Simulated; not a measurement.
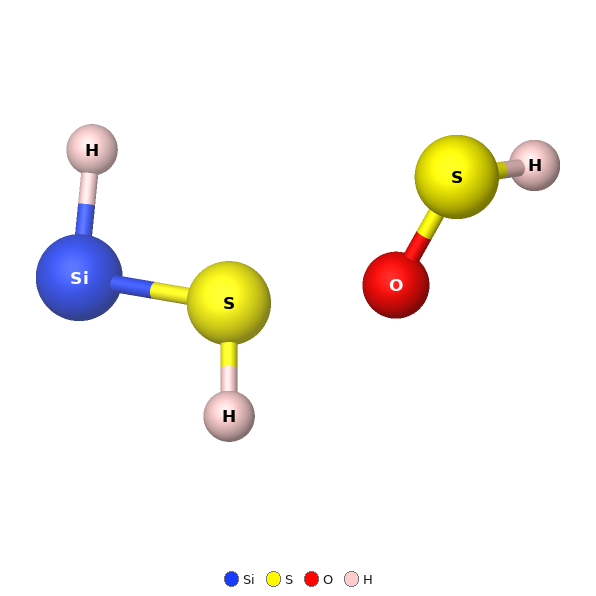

The species has charge +1 and is a spin singlet. The geometry was computed by an optimisation with PBE0-D4/def2-TZVP. No frequency run is at hand to confirm it as a minimum. Method: RKS PBE0-D4/def2-TZVPP.

What does the calculation give?

The species is H3OS2Si(+).
- HOMO energy (Kohn–Sham orbital): −11.61 eV
- LUMO energy (Kohn–Sham orbital): −9.74 eV
- HOMO–LUMO gap: 1.87 eV
- dispersion correction: −12.4 kJ/mol

Time and hardware: the PBE0-D4/def2-TZVPP run behind this (7 atoms in its input) took 3.2 s on 2 threads of Arm Neoverse V2. The host was shared, and the program was a development build.
